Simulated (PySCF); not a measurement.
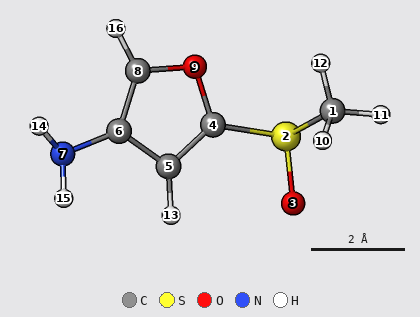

The input geometry (ball-and-stick view, seen at a tilt; atoms are numbered from 1 in the order of the input). Bond lengths as drawn: C–C 1.36 to 1.42 Å, C–H 1.07 to 1.09 Å, C–N 1.38 Å, C–O 1.35 to 1.36 Å, C–S 1.81 to 1.85 Å, H–N 1.01 Å and O–S 1.46 Å.

# NMR shielding calculation, with input and output: C₅H₇NO₂S

C₅H₇NO₂S, computed with GIAO PBE0/pcSseg-1 NMR shielding, non-relativistic, gas phase (PySCF 2.14.0).

The geometry comes from this level: GFN2-xTB. Figures and captions count atoms from 1; the log counts them from 0 in places.

Input
```
{"job": {"kind": "nmr", "xc": "PBE0", "basis": "pcSseg-1"}, "charge": 0, "multiplicity": 1}
C     -2.763791    -0.308919     0.689513
S     -1.922622    -1.136532    -0.741140
O     -2.267984    -0.354771    -1.926077
C     -0.276328    -0.560902    -0.273479
C      0.579947     0.274216    -0.925807
C      1.769617     0.305238    -0.143351
N      2.937760     0.967389    -0.468110
C      1.534371    -0.525336     0.919640
O      0.290357    -1.062938     0.838417
H     -2.583571     0.758829     0.637155
H     -3.826789    -0.511795     0.610319
H     -2.364833    -0.732615     1.603672
H      0.381670     0.796717    -1.838064
H      3.557962     1.137179     0.308194
H      2.807607     1.774354    -1.058158
H      2.139027    -0.811170     1.755864
```

The first line tells a small driver script what to run in PySCF; the rest is the geometry in Å.

Machine: 1 CPU thread, shared host.

Launch command:
```bash
OMP_NUM_THREADS=1 python <driver script> task.json out
```

The program's output
```
coarse grid: 14632 points
cycle   1  E = -797.1373081196  dE =  1.996e+00  |g| = 9.784e-01  |ddm| = 4.061e+00
cycle   2  E = -796.3493895288  dE =  7.879e-01  |g| = 2.191e+00  |ddm| = 4.358e+00
cycle   3  E = -797.3047949764  dE = -9.554e-01  |g| = 2.927e-01  |ddm| = 3.742e+00
cycle   4  E = -797.3201827497  dE = -1.539e-02  |g| = 1.447e-01  |ddm| = 4.429e-01
cycle   5  E = -797.3237074014  dE = -3.525e-03  |g| = 5.107e-02  |ddm| = 1.335e-01
cycle   6  E = -797.3242153729  dE = -5.080e-04  |g| = 1.338e-02  |ddm| = 4.835e-02
cycle   7  E = -797.3242565144  dE = -4.114e-05  |g| = 3.884e-03  |ddm| = 1.700e-02
cycle   8  E = -797.3242600401  dE = -3.526e-06  |g| = 9.825e-04  |ddm| = 4.312e-03
final grid: 138800 points
cycle   9  E = -797.3977362093  dE = -2.217e-05  |g| = 1.467e-02  |ddm| = 3.843e-02
cycle  10  E = -797.3976680565  dE =  6.815e-05  |g| = 2.373e-02  |ddm| = 3.520e-02
cycle  11  E = -797.3977781015  dE = -1.100e-04  |g| = 2.965e-03  |ddm| = 2.398e-02
cycle  12  E = -797.3977798587  dE = -1.757e-06  |g| = 3.213e-04  |ddm| = 2.790e-03
cycle  13  E = -797.3977798713  dE = -1.260e-08  |g| = 2.294e-04  |ddm| = 4.501e-04
cycle  14  E = -797.3977798825  dE = -1.123e-08  |g| = 5.105e-05  |ddm| = 2.484e-04
cycle  15  E = -797.3977798830  dE = -5.075e-10  |g| = 2.480e-05  |ddm| = 7.959e-05
```

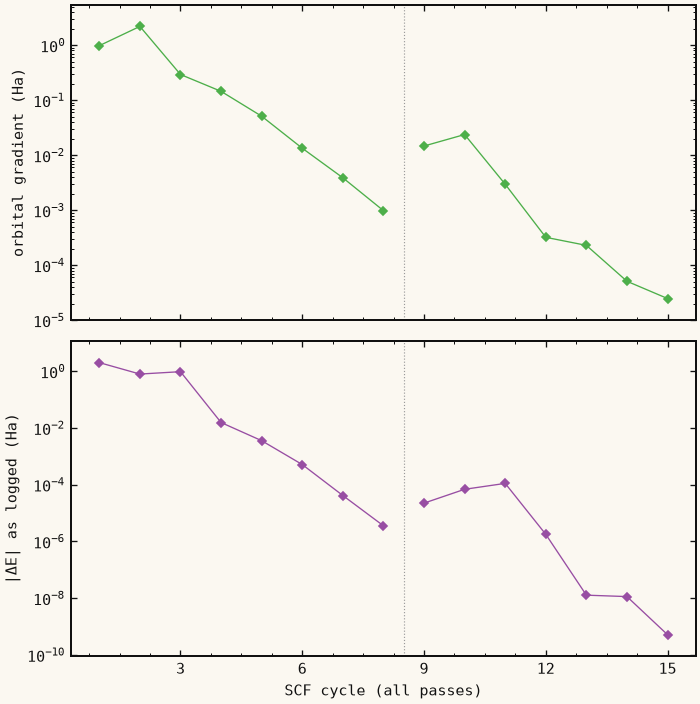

Convergence of the self-consistent field: orbital gradient and size of the energy change against the SCF cycle. The dotted line marks the change from a coarse to the final integration grid. The first 8 cycles use a coarse grid, the final grid takes over at cycle 9, and the field converges after 15 cycles in all.

```
converged SCF energy = -797.3977798830

GIAO shielding tensors (ppm)
atom      isotropic    diamagn.    paramagn.     s11        s22        s33       span
  0 C      136.997     253.593    -116.596    104.159    123.869    182.962     78.803
  1 S      178.486    1051.000    -872.515     29.770     80.833    424.854    395.084
  2 O      304.889     395.949     -91.059     99.525    314.819    500.324    400.799
  3 C       19.885     264.527    -244.642    -39.239     23.543     75.350    114.589
  4 C       76.393     254.124    -177.731     -0.510     66.937    162.751    163.261
  5 C       44.338     259.098    -214.759    -28.101     26.834    134.282    162.383
  6 N      216.439     314.780     -98.342    193.086    199.766    256.465     63.379
  7 C       55.536     251.462    -195.926     -2.478     67.016    102.071    104.548
  8 O       66.611     399.286    -332.675    -55.461      8.666    246.629    302.091
  9 H       29.180      31.462      -2.282     26.185     28.738     32.618      6.433
 10 H       28.963      27.892       1.071     26.246     26.434     34.210      7.964
 11 H       29.418      30.893      -1.476     25.315     28.880     34.058      8.743
 12 H       24.963      34.538      -9.576     21.989     24.372     28.527      6.538
 13 H       28.845      30.003      -1.158     21.368     27.491     37.677     16.309
 14 H       28.712      31.396      -2.685     21.144     27.605     37.385     16.241
 15 H       24.419      31.629      -7.211     21.629     24.822     26.805      5.176
```

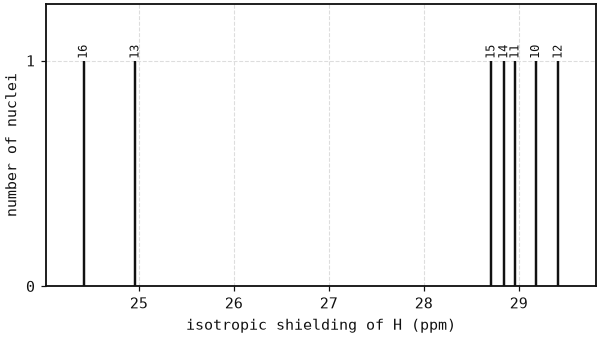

Isotropic shieldings of the hydrogen nuclei in this fixed geometry, labelled by atom number; shielding grows to the right, so chemical shift grows to the left. The least shielded is H16 (24.4 ppm), the most shielded H12 (29.4 ppm).

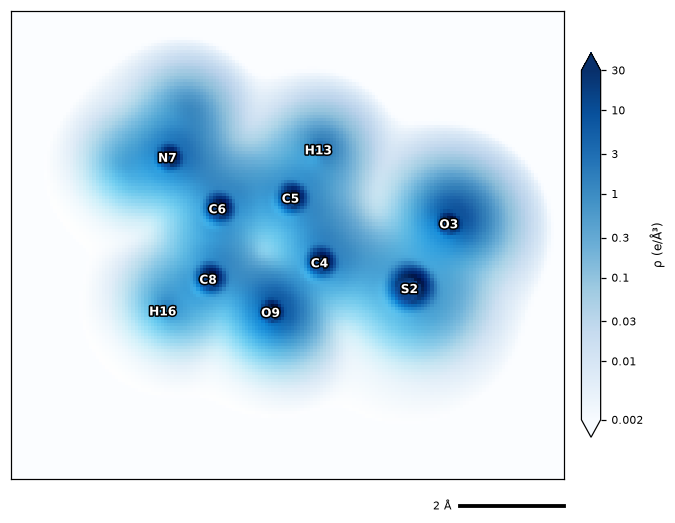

Total electron density on the plane of atoms C4, C5 and H13. The section cuts through S, O, C, N and H sites. C–O (1.35 Å): ρ at the midpoint is about 2.4 e/Å³, with its minimum of 2 e/Å³ about 0.5 Å from C. C–N (1.38 Å): ρ is about 2.2 e/Å³ halfway. S–O (1.46 Å): ρ is about 2.1 e/Å³ halfway. C–S (1.81 Å): ρ is about 1.3 e/Å³ halfway.

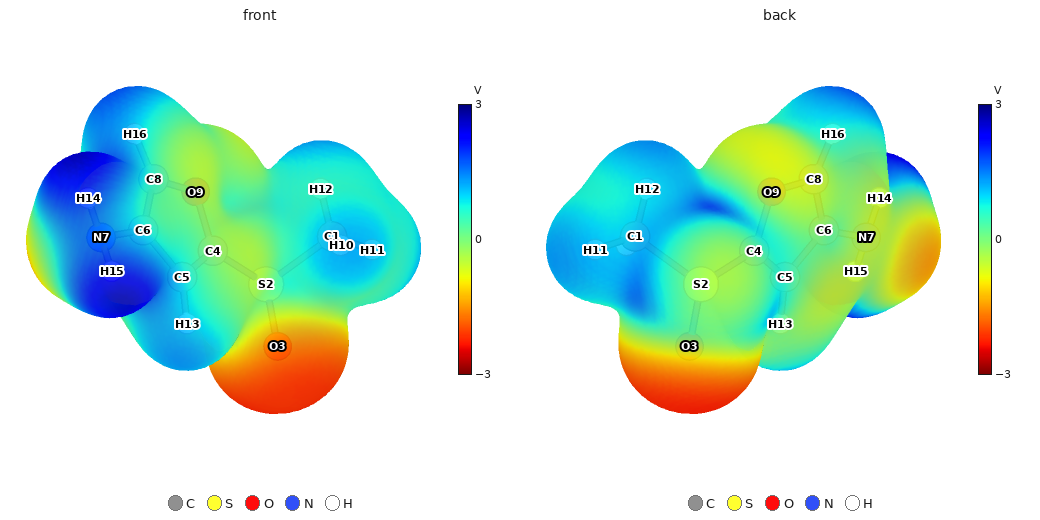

The electrostatic potential painted on the density surface at 0.004 e/bohr³, seen at a tilt and from behind; red is negative and blue positive. A positive charge is drawn to the negative regions and a negative charge to the positive ones. Its dipole moment is 4.07 D.

Results in brief

- outcome: converged
- total energy: −797.397780 hartree
- HOMO: −5.98 eV
- LUMO: −0.27 eV
- dipole moment: 4.07 D
- isotropic shielding, C: 19.9 to 137.0 ppm
- isotropic shielding, S: 178.5 ppm
- isotropic shielding, O: 66.6 to 304.9 ppm
- isotropic shielding, N: 216.4 ppm
- isotropic shielding, H: 24.4 to 29.4 ppm
- wall time: 31 s
- peak memory: 0.94 GiB

Hardware: one thread of Arm Neoverse V2. The machine was shared with other jobs.
